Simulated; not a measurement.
## Molecular dynamics of C2H4O3Si (part 1 of 2)

- system: C2H4O3Si
- method: UKS B3LYP/STO-3G

It belongs to a series of runs on one base structure; here: dynamics from the start. Figures and captions count atoms from 1; the log counts them from 0 in places.

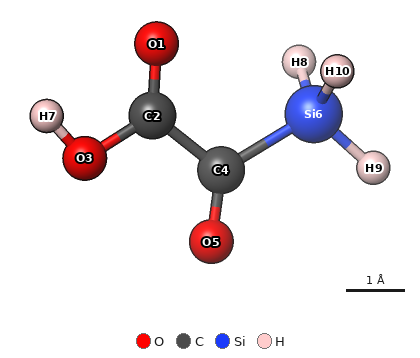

Fig. 1: The input geometry (ball-and-stick view, seen at a tilt; atoms are numbered from 1 in the order of the input). Bond lengths as drawn: C–C 1.60 Å, C–O 1.26 to 1.42 Å, C–Si 1.92 Å, H–O 1.03 Å and H–Si 1.44 Å.

## The input
```yaml
crystal:
  periodic: [false, false, false]
  atoms:
    - { symbol: O, position_ang: [0.868474, -1.663569, -0.063059] }
    - { symbol: C, position_ang: [0.657847, -0.681345, -0.816127] }
    - { symbol: O, position_ang: [1.122506, -0.607781, -2.157069] }
    - { symbol: C, position_ang: [-0.154304, 0.630536, -0.406153] }
    - { symbol: O, position_ang: [-0.309172, 1.564542, -1.232084] }
    - { symbol: Si, position_ang: [-0.808178, 0.565065, 1.401963] }
    - { symbol: H, position_ang: [1.617328, -1.505695, -2.266097] }
    - { symbol: H, position_ang: [-1.724668, -0.543744, 1.533689] }
    - { symbol: H, position_ang: [-1.491565, 1.801252, 1.701881] }
    - { symbol: H, position_ang: [0.304932, 0.38974, 2.305859] }
magnetization:
  spin_polarized: true
basis:
  gaussian: { orbitals: STO-3G }
hamiltonian:
  xc: b3lyp
md:
  timestep: 0.25
  n_steps: 153
  ensemble: nve
  temperature: 200.0
  initial_velocities: maxwell_boltzmann
  seed: 292891
  masses: [{ species: H, mass: 2.014 }]
```

Hardware: 1 thread of Arm Neoverse V2, 24 GiB of memory available, shared host.

Command:
```bash
dft run input.yaml --threads 1 --pin off --max-ram 2048MiB --backend cpu --events-out ev --progress --plain --runs-dir out
```

## Output
```
Engine: dft, aarch64-unknown-linux-gnu
Functional definition: B3LYP
  parameter a0 = 0.2
  parameter ax = 0.72
  parameter ac = 0.81
  exchange = (1 - a0 - ax)*slater_x + ax*b88_x + a0*exact_x
  correlation = (1 - ac)*vwn_rpa_c + ac*lyp_c
561 factors; integrals over basis functions are off by at most 9.0e-6 eV
mean field evaluation 1: about -15948.7115 eV, gradient 3.0e1 eV
mean field evaluation 2: about -15924.2123 eV, gradient 8.0e1 eV
mean field evaluation 4: about -15953.9838 eV, gradient 5.6e0 eV
mean field evaluation 8: about -15954.1043 eV, gradient 1.7e-1 eV
mean field evaluation 16: about -15952.7306 eV, gradient 6.2e0 eV
mean field -15954.10457709 eV, -586.3025291275 hartree, gradient 6.5e-5 eV, S^2 0.000000; 1 other end points of the search recorded, 0 dependent functions left out
the calculation of the forces begins
reference -15954.10475491 eV, -586.3025356624 hartree; 27, 27 occupied and 11, 11 virtual orbitals, 561 factors
md step     0: t =     0.00 fs  T =   200.0 K  F+E_penalty+E_count = -15954.10457709 eV  E_kin = 0.206816 eV  conserved = -15953.89776109 eV  (34 SCF iters)
these checks for a lower state are left out or cut short: starts, cluster_reference, orbital_swaps, neighbouring_geometries, increment
561 factors; integrals over basis functions are off by at most 9.0e-6 eV
mean field -15954.10383977 eV, -586.3025020314 hartree, gradient 1.6e-5 eV, S^2 0.000000; 0 other end points of the search recorded, 0 dependent functions left out
the calculation of the forces begins
reference -15954.10401754 eV, -586.3025085643 hartree; 27, 27 occupied and 11, 11 virtual orbitals, 561 factors
md step     1: t =     0.25 fs  T =   199.3 K  F+E_penalty+E_count = -15954.10383977 eV  E_kin = 0.206080 eV  conserved = -15953.89776010 eV  (27 SCF iters)
[... from here on the SCF iterations and repeated set-up lines of each step are left out, up to the last step ...]
md step     2: t =     0.50 fs  T =   197.1 K  F+E_penalty+E_count = -15954.10156097 eV  E_kin = 0.203805 eV  conserved = -15953.89775624 eV  (29 SCF iters)
md step     3: t =     0.75 fs  T =   193.5 K  F+E_penalty+E_count = -15954.09780421 eV  E_kin = 0.200055 eV  conserved = -15953.89774957 eV  (28 SCF iters)
md step     4: t =     1.00 fs  T =   188.5 K  F+E_penalty+E_count = -15954.09267763 eV  E_kin = 0.194937 eV  conserved = -15953.89774031 eV  (28 SCF iters)
md step     5: t =     1.25 fs  T =   182.4 K  F+E_penalty+E_count = -15954.08633084 eV  E_kin = 0.188602 eV  conserved = -15953.89772872 eV  (29 SCF iters)
md step     6: t =     1.50 fs  T =   175.3 K  F+E_penalty+E_count = -15954.07895023 eV  E_kin = 0.181235 eV  conserved = -15953.89771520 eV  (28 SCF iters)
md step     7: t =     1.75 fs  T =   167.3 K  F+E_penalty+E_count = -15954.07075292 eV  E_kin = 0.173053 eV  conserved = -15953.89770020 eV  (28 SCF iters)
md step     8: t =     2.00 fs  T =   158.9 K  F+E_penalty+E_count = -15954.06197949 eV  E_kin = 0.164295 eV  conserved = -15953.89768423 eV  (28 SCF iters)
md step     9: t =     2.25 fs  T =   150.1 K  F+E_penalty+E_count = -15954.05288572 eV  E_kin = 0.155218 eV  conserved = -15953.89766786 eV  (28 SCF iters)
md step    10: t =     2.50 fs  T =   141.3 K  F+E_penalty+E_count = -15954.04373402 eV  E_kin = 0.146082 eV  conserved = -15953.89765210 eV  (28 SCF iters)
md step    11: t =     2.75 fs  T =   132.6 K  F+E_penalty+E_count = -15954.03478269 eV  E_kin = 0.137146 eV  conserved = -15953.89763695 eV  (28 SCF iters)
md step    12: t =     3.00 fs  T =   124.4 K  F+E_penalty+E_count = -15954.02627804 eV  E_kin = 0.128655 eV  conserved = -15953.89762287 eV  (29 SCF iters)
md step    13: t =     3.25 fs  T =   116.9 K  F+E_penalty+E_count = -15954.01844550 eV  E_kin = 0.120835 eV  conserved = -15953.89761063 eV  (28 SCF iters)
md step    14: t =     3.50 fs  T =   110.1 K  F+E_penalty+E_count = -15954.01148070 eV  E_kin = 0.113880 eV  conserved = -15953.89760052 eV  (29 SCF iters)
md step    15: t =     3.75 fs  T =   104.4 K  F+E_penalty+E_count = -15954.00554347 eV  E_kin = 0.107950 eV  conserved = -15953.89759317 eV  (29 SCF iters)
md step    16: t =     4.00 fs  T =    99.8 K  F+E_penalty+E_count = -15954.00075162 eV  E_kin = 0.103163 eV  conserved = -15953.89758866 eV  (28 SCF iters)
md step    17: t =     4.25 fs  T =    96.3 K  F+E_penalty+E_count = -15953.99717861 eV  E_kin = 0.099591 eV  conserved = -15953.89758783 eV  (28 SCF iters)
md step    18: t =     4.50 fs  T =    94.1 K  F+E_penalty+E_count = -15953.99484880 eV  E_kin = 0.097260 eV  conserved = -15953.89758920 eV  (28 SCF iters)
md step    19: t =     4.75 fs  T =    93.0 K  F+E_penalty+E_count = -15953.99374208 eV  E_kin = 0.096149 eV  conserved = -15953.89759336 eV  (28 SCF iters)
md step    20: t =     5.00 fs  T =    93.0 K  F+E_penalty+E_count = -15953.99379312 eV  E_kin = 0.096193 eV  conserved = -15953.89760010 eV  (27 SCF iters)
md step    21: t =     5.25 fs  T =    94.1 K  F+E_penalty+E_count = -15953.99489583 eV  E_kin = 0.097287 eV  conserved = -15953.89760901 eV  (28 SCF iters)
md step    22: t =     5.50 fs  T =    96.0 K  F+E_penalty+E_count = -15953.99690889 eV  E_kin = 0.099289 eV  conserved = -15953.89761966 eV  (28 SCF iters)
md step    23: t =     5.75 fs  T =    98.7 K  F+E_penalty+E_count = -15953.99966232 eV  E_kin = 0.102031 eV  conserved = -15953.89763168 eV  (30 SCF iters)
md step    24: t =     6.00 fs  T =   101.8 K  F+E_penalty+E_count = -15954.00296467 eV  E_kin = 0.105320 eV  conserved = -15953.89764452 eV  (28 SCF iters)
md step    25: t =     6.25 fs  T =   105.4 K  F+E_penalty+E_count = -15954.00661096 eV  E_kin = 0.108953 eV  conserved = -15953.89765768 eV  (28 SCF iters)
md step    26: t =     6.50 fs  T =   109.0 K  F+E_penalty+E_count = -15954.01039063 eV  E_kin = 0.112720 eV  conserved = -15953.89767068 eV  (28 SCF iters)
md step    27: t =     6.75 fs  T =   112.6 K  F+E_penalty+E_count = -15954.01409520 eV  E_kin = 0.116412 eV  conserved = -15953.89768310 eV  (28 SCF iters)
md step    28: t =     7.00 fs  T =   115.9 K  F+E_penalty+E_count = -15954.01752544 eV  E_kin = 0.119831 eV  conserved = -15953.89769449 eV  (28 SCF iters)
md step    29: t =     7.25 fs  T =   118.7 K  F+E_penalty+E_count = -15954.02049792 eV  E_kin = 0.122793 eV  conserved = -15953.89770452 eV  (28 SCF iters)
md step    30: t =     7.50 fs  T =   121.0 K  F+E_penalty+E_count = -15954.02285048 eV  E_kin = 0.125138 eV  conserved = -15953.89771291 eV  (28 SCF iters)
md step    31: t =     7.75 fs  T =   122.6 K  F+E_penalty+E_count = -15954.02444608 eV  E_kin = 0.126727 eV  conserved = -15953.89771875 eV  (28 SCF iters)
md step    32: t =     8.00 fs  T =   123.3 K  F+E_penalty+E_count = -15954.02517919 eV  E_kin = 0.127456 eV  conserved = -15953.89772331 eV  (28 SCF iters)
md step    33: t =     8.25 fs  T =   123.1 K  F+E_penalty+E_count = -15954.02497391 eV  E_kin = 0.127248 eV  conserved = -15953.89772579 eV  (28 SCF iters)
md step    34: t =     8.50 fs  T =   121.9 K  F+E_penalty+E_count = -15954.02378826 eV  E_kin = 0.126062 eV  conserved = -15953.89772617 eV  (28 SCF iters)
md step    35: t =     8.75 fs  T =   119.8 K  F+E_penalty+E_count = -15954.02161386 eV  E_kin = 0.123889 eV  conserved = -15953.89772449 eV  (29 SCF iters)
md step    36: t =     9.00 fs  T =   116.8 K  F+E_penalty+E_count = -15954.01847567 eV  E_kin = 0.120755 eV  conserved = -15953.89772098 eV  (28 SCF iters)
md step    37: t =     9.25 fs  T =   112.9 K  F+E_penalty+E_count = -15954.01443000 eV  E_kin = 0.116715 eV  conserved = -15953.89771547 eV  (28 SCF iters)
md step    38: t =     9.50 fs  T =   108.2 K  F+E_penalty+E_count = -15954.00956340 eV  E_kin = 0.111855 eV  conserved = -15953.89770829 eV  (28 SCF iters)
md step    39: t =     9.75 fs  T =   102.8 K  F+E_penalty+E_count = -15954.00398929 eV  E_kin = 0.106290 eV  conserved = -15953.89769965 eV  (28 SCF iters)
md step    40: t =    10.00 fs  T =    96.9 K  F+E_penalty+E_count = -15953.99784466 eV  E_kin = 0.100155 eV  conserved = -15953.89768979 eV  (28 SCF iters)
md step    41: t =    10.25 fs  T =    90.5 K  F+E_penalty+E_count = -15953.99128615 eV  E_kin = 0.093607 eV  conserved = -15953.89767894 eV  (28 SCF iters)
md step    42: t =    10.50 fs  T =    84.0 K  F+E_penalty+E_count = -15953.98448592 eV  E_kin = 0.086818 eV  conserved = -15953.89766766 eV  (29 SCF iters)
md step    43: t =    10.75 fs  T =    77.3 K  F+E_penalty+E_count = -15953.97762588 eV  E_kin = 0.079970 eV  conserved = -15953.89765590 eV  (28 SCF iters)
md step    44: t =    11.00 fs  T =    70.8 K  F+E_penalty+E_count = -15953.97089363 eV  E_kin = 0.073249 eV  conserved = -15953.89764416 eV  (29 SCF iters)
md step    45: t =    11.25 fs  T =    64.6 K  F+E_penalty+E_count = -15953.96447641 eV  E_kin = 0.066844 eV  conserved = -15953.89763278 eV  (41 SCF iters)
md step    46: t =    11.50 fs  T =    58.9 K  F+E_penalty+E_count = -15953.95855571 eV  E_kin = 0.060934 eV  conserved = -15953.89762211 eV  (28 SCF iters)
md step    47: t =    11.75 fs  T =    53.9 K  F+E_penalty+E_count = -15953.95330177 eV  E_kin = 0.055689 eV  conserved = -15953.89761247 eV  (28 SCF iters)
md step    48: t =    12.00 fs  T =    49.6 K  F+E_penalty+E_count = -15953.94886831 eV  E_kin = 0.051264 eV  conserved = -15953.89760417 eV  (29 SCF iters)
md step    49: t =    12.25 fs  T =    46.2 K  F+E_penalty+E_count = -15953.94538753 eV  E_kin = 0.047790 eV  conserved = -15953.89759750 eV  (28 SCF iters)
md step    50: t =    12.50 fs  T =    43.9 K  F+E_penalty+E_count = -15953.94296570 eV  E_kin = 0.045373 eV  conserved = -15953.89759268 eV  (27 SCF iters)
md step    51: t =    12.75 fs  T =    42.6 K  F+E_penalty+E_count = -15953.94167940 eV  E_kin = 0.044089 eV  conserved = -15953.89758991 eV  (27 SCF iters)
md step    52: t =    13.00 fs  T =    42.5 K  F+E_penalty+E_count = -15953.94157257 eV  E_kin = 0.043983 eV  conserved = -15953.89758930 eV  (28 SCF iters)
md step    53: t =    13.25 fs  T =    43.6 K  F+E_penalty+E_count = -15953.94265456 eV  E_kin = 0.045064 eV  conserved = -15953.89759092 eV  (28 SCF iters)
md step    54: t =    13.50 fs  T =    45.7 K  F+E_penalty+E_count = -15953.94489922 eV  E_kin = 0.047304 eV  conserved = -15953.89759475 eV  (28 SCF iters)
md step    55: t =    13.75 fs  T =    49.0 K  F+E_penalty+E_count = -15953.94824513 eV  E_kin = 0.050644 eV  conserved = -15953.89760071 eV  (28 SCF iters)
md step    56: t =    14.00 fs  T =    53.2 K  F+E_penalty+E_count = -15953.95259695 eV  E_kin = 0.054988 eV  conserved = -15953.89760865 eV  (28 SCF iters)
md step    57: t =    14.25 fs  T =    58.2 K  F+E_penalty+E_count = -15953.95782793 eV  E_kin = 0.060210 eV  conserved = -15953.89761838 eV  (26 SCF iters)
md step    58: t =    14.50 fs  T =    64.0 K  F+E_penalty+E_count = -15953.96378332 eV  E_kin = 0.066154 eV  conserved = -15953.89762954 eV  (27 SCF iters)
md step    59: t =    14.75 fs  T =    70.2 K  F+E_penalty+E_count = -15953.97028502 eV  E_kin = 0.072643 eV  conserved = -15953.89764184 eV  (28 SCF iters)
md step    60: t =    15.00 fs  T =    76.9 K  F+E_penalty+E_count = -15953.97713683 eV  E_kin = 0.079482 eV  conserved = -15953.89765492 eV  (26 SCF iters)
md step    61: t =    15.25 fs  T =    83.6 K  F+E_penalty+E_count = -15953.98413019 eV  E_kin = 0.086462 eV  conserved = -15953.89766822 eV  (28 SCF iters)
md step    62: t =    15.50 fs  T =    90.3 K  F+E_penalty+E_count = -15953.99105105 eV  E_kin = 0.093370 eV  conserved = -15953.89768135 eV  (27 SCF iters)
md step    63: t =    15.75 fs  T =    96.7 K  F+E_penalty+E_count = -15953.99768667 eV  E_kin = 0.099992 eV  conserved = -15953.89769427 eV  (29 SCF iters)
md step    64: t =    16.00 fs  T =   102.6 K  F+E_penalty+E_count = -15954.00383153 eV  E_kin = 0.106125 eV  conserved = -15953.89770630 eV  (29 SCF iters)
md step    65: t =    16.25 fs  T =   107.9 K  F+E_penalty+E_count = -15954.00929483 eV  E_kin = 0.111578 eV  conserved = -15953.89771704 eV  (29 SCF iters)
md step    66: t =    16.50 fs  T =   112.4 K  F+E_penalty+E_count = -15954.01390661 eV  E_kin = 0.116180 eV  conserved = -15953.89772612 eV  (29 SCF iters)
md step    67: t =    16.75 fs  T =   115.8 K  F+E_penalty+E_count = -15954.01752354 eV  E_kin = 0.119790 eV  conserved = -15953.89773323 eV  (29 SCF iters)
md step    68: t =    17.00 fs  T =   118.3 K  F+E_penalty+E_count = -15954.02003403 eV  E_kin = 0.122296 eV  conserved = -15953.89773807 eV  (27 SCF iters)
md step    69: t =    17.25 fs  T =   119.5 K  F+E_penalty+E_count = -15954.02136242 eV  E_kin = 0.123622 eV  conserved = -15953.89774051 eV  (29 SCF iters)
md step    70: t =    17.50 fs  T =   119.7 K  F+E_penalty+E_count = -15954.02147200 eV  E_kin = 0.123732 eV  conserved = -15953.89774039 eV  (29 SCF iters)
md step    71: t =    17.75 fs  T =   118.6 K  F+E_penalty+E_count = -15954.02036659 eV  E_kin = 0.122629 eV  conserved = -15953.89773731 eV  (29 SCF iters)
md step    72: t =    18.00 fs  T =   116.4 K  F+E_penalty+E_count = -15954.01809242 eV  E_kin = 0.120360 eV  conserved = -15953.89773200 eV  (29 SCF iters)
md step    73: t =    18.25 fs  T =   113.2 K  F+E_penalty+E_count = -15954.01473532 eV  E_kin = 0.117011 eV  conserved = -15953.89772435 eV  (28 SCF iters)
md step    74: t =    18.50 fs  T =   109.0 K  F+E_penalty+E_count = -15954.01041930 eV  E_kin = 0.112705 eV  conserved = -15953.89771443 eV  (29 SCF iters)
md step    75: t =    18.75 fs  T =   104.1 K  F+E_penalty+E_count = -15954.00530306 eV  E_kin = 0.107600 eV  conserved = -15953.89770273 eV  (30 SCF iters)
md step    76: t =    19.00 fs  T =    98.5 K  F+E_penalty+E_count = -15953.99957425 eV  E_kin = 0.101885 eV  conserved = -15953.89768965 eV  (28 SCF iters)
md step    77: t =    19.25 fs  T =    92.6 K  F+E_penalty+E_count = -15953.99344321 eV  E_kin = 0.095768 eV  conserved = -15953.89767559 eV  (28 SCF iters)
md step    78: t =    19.50 fs  T =    86.5 K  F+E_penalty+E_count = -15953.98713550 eV  E_kin = 0.089475 eV  conserved = -15953.89766095 eV  (27 SCF iters)
md step    79: t =    19.75 fs  T =    80.5 K  F+E_penalty+E_count = -15953.98088404 eV  E_kin = 0.083238 eV  conserved = -15953.89764644 eV  (28 SCF iters)
md step    80: t =    20.00 fs  T =    74.7 K  F+E_penalty+E_count = -15953.97492020 eV  E_kin = 0.077287 eV  conserved = -15953.89763276 eV  (28 SCF iters)
md step    81: t =    20.25 fs  T =    69.5 K  F+E_penalty+E_count = -15953.96946465 eV  E_kin = 0.071845 eV  conserved = -15953.89762010 eV  (28 SCF iters)
md step    82: t =    20.50 fs  T =    64.9 K  F+E_penalty+E_count = -15953.96471995 eV  E_kin = 0.067111 eV  conserved = -15953.89760908 eV  (28 SCF iters)
md step    83: t =    20.75 fs  T =    61.2 K  F+E_penalty+E_count = -15953.96086234 eV  E_kin = 0.063262 eV  conserved = -15953.89760018 eV  (28 SCF iters)
md step    84: t =    21.00 fs  T =    58.4 K  F+E_penalty+E_count = -15953.95803508 eV  E_kin = 0.060441 eV  conserved = -15953.89759359 eV  (28 SCF iters)
md step    85: t =    21.25 fs  T =    56.8 K  F+E_penalty+E_count = -15953.95634365 eV  E_kin = 0.058754 eV  conserved = -15953.89758960 eV  (28 SCF iters)
md step    86: t =    21.50 fs  T =    56.3 K  F+E_penalty+E_count = -15953.95585190 eV  E_kin = 0.058264 eV  conserved = -15953.89758833 eV  (28 SCF iters)
md step    87: t =    21.75 fs  T =    57.0 K  F+E_penalty+E_count = -15953.95658022 eV  E_kin = 0.058991 eV  conserved = -15953.89758964 eV  (28 SCF iters)
md step    88: t =    22.00 fs  T =    58.9 K  F+E_penalty+E_count = -15953.95850601 eV  E_kin = 0.060912 eV  conserved = -15953.89759368 eV  (28 SCF iters)
md step    89: t =    22.25 fs  T =    61.9 K  F+E_penalty+E_count = -15953.96156474 eV  E_kin = 0.063965 eV  conserved = -15953.89760010 eV  (28 SCF iters)
md step    90: t =    22.50 fs  T =    65.8 K  F+E_penalty+E_count = -15953.96565384 eV  E_kin = 0.068045 eV  conserved = -15953.89760862 eV  (28 SCF iters)
md step    91: t =    22.75 fs  T =    70.6 K  F+E_penalty+E_count = -15953.97063763 eV  E_kin = 0.073018 eV  conserved = -15953.89761918 eV  (26 SCF iters)
md step    92: t =    23.00 fs  T =    76.1 K  F+E_penalty+E_count = -15953.97635195 eV  E_kin = 0.078721 eV  conserved = -15953.89763066 eV  (26 SCF iters)
md step    93: t =    23.25 fs  T =    82.2 K  F+E_penalty+E_count = -15953.98261290 eV  E_kin = 0.084970 eV  conserved = -15953.89764296 eV  (26 SCF iters)
md step    94: t =    23.50 fs  T =    88.5 K  F+E_penalty+E_count = -15953.98922279 eV  E_kin = 0.091567 eV  conserved = -15953.89765579 eV  (28 SCF iters)
md step    95: t =    23.75 fs  T =    95.1 K  F+E_penalty+E_count = -15953.99597729 eV  E_kin = 0.098309 eV  conserved = -15953.89766839 eV  (27 SCF iters)
md step    96: t =    24.00 fs  T =   101.5 K  F+E_penalty+E_count = -15954.00267346 eV  E_kin = 0.104993 eV  conserved = -15953.89768046 eV  (28 SCF iters)
md step    97: t =    24.25 fs  T =   107.8 K  F+E_penalty+E_count = -15954.00911615 eV  E_kin = 0.111424 eV  conserved = -15953.89769165 eV  (39 SCF iters)
md step    98: t =    24.50 fs  T =   113.6 K  F+E_penalty+E_count = -15954.01512420 eV  E_kin = 0.117423 eV  conserved = -15953.89770161 eV  (28 SCF iters)
md step    99: t =    24.75 fs  T =   118.8 K  F+E_penalty+E_count = -15954.02053606 eV  E_kin = 0.122826 eV  conserved = -15953.89771006 eV  (28 SCF iters)
md step   100: t =    25.00 fs  T =   123.3 K  F+E_penalty+E_count = -15954.02521431 eV  E_kin = 0.127498 eV  conserved = -15953.89771676 eV  (28 SCF iters)
md step   101: t =    25.25 fs  T =   127.0 K  F+E_penalty+E_count = -15954.02904930 eV  E_kin = 0.131328 eV  conserved = -15953.89772157 eV  (28 SCF iters)
md step   102: t =    25.50 fs  T =   129.8 K  F+E_penalty+E_count = -15954.03196181 eV  E_kin = 0.134237 eV  conserved = -15953.89772438 eV  (28 SCF iters)
md step   103: t =    25.75 fs  T =   131.7 K  F+E_penalty+E_count = -15954.03390462 eV  E_kin = 0.136179 eV  conserved = -15953.89772516 eV  (28 SCF iters)
md step   104: t =    26.00 fs  T =   132.6 K  F+E_penalty+E_count = -15954.03486315 eV  E_kin = 0.137139 eV  conserved = -15953.89772393 eV  (28 SCF iters)
md step   105: t =    26.25 fs  T =   132.6 K  F+E_penalty+E_count = -15954.03485513 eV  E_kin = 0.137134 eV  conserved = -15953.89772078 eV  (27 SCF iters)
md step   106: t =    26.50 fs  T =   131.7 K  F+E_penalty+E_count = -15954.03392932 eV  E_kin = 0.136213 eV  conserved = -15953.89771584 eV  (27 SCF iters)
md step   107: t =    26.75 fs  T =   130.0 K  F+E_penalty+E_count = -15954.03216340 eV  E_kin = 0.134454 eV  conserved = -15953.89770928 eV  (28 SCF iters)
md step   108: t =    27.00 fs  T =   127.6 K  F+E_penalty+E_count = -15954.02966111 eV  E_kin = 0.131960 eV  conserved = -15953.89770139 eV  (28 SCF iters)
md step   109: t =    27.25 fs  T =   124.6 K  F+E_penalty+E_count = -15954.02654836 eV  E_kin = 0.128856 eV  conserved = -15953.89769221 eV  (28 SCF iters)
md step   110: t =    27.50 fs  T =   121.2 K  F+E_penalty+E_count = -15954.02296973 eV  E_kin = 0.125287 eV  conserved = -15953.89768229 eV  (28 SCF iters)
md step   111: t =    27.75 fs  T =   117.4 K  F+E_penalty+E_count = -15954.01908297 eV  E_kin = 0.121411 eV  conserved = -15953.89767186 eV  (28 SCF iters)
md step   112: t =    28.00 fs  T =   113.5 K  F+E_penalty+E_count = -15954.01505435 eV  E_kin = 0.117393 eV  conserved = -15953.89766123 eV  (28 SCF iters)
md step   113: t =    28.25 fs  T =   109.7 K  F+E_penalty+E_count = -15954.01105325 eV  E_kin = 0.113402 eV  conserved = -15953.89765076 eV  (28 SCF iters)
md step   114: t =    28.50 fs  T =   106.0 K  F+E_penalty+E_count = -15954.00724672 eV  E_kin = 0.109606 eV  conserved = -15953.89764077 eV  (28 SCF iters)
md step   115: t =    28.75 fs  T =   102.7 K  F+E_penalty+E_count = -15954.00379411 eV  E_kin = 0.106163 eV  conserved = -15953.89763160 eV  (28 SCF iters)
md step   116: t =    29.00 fs  T =    99.8 K  F+E_penalty+E_count = -15954.00084155 eV  E_kin = 0.103218 eV  conserved = -15953.89762318 eV  (28 SCF iters)
```

Time and hardware: the B3LYP/STO-3G dynamics run behind this (10 atoms in its input) took 8.1 min on one thread of Arm Neoverse V2. The machine was shared, and the program was a development build.
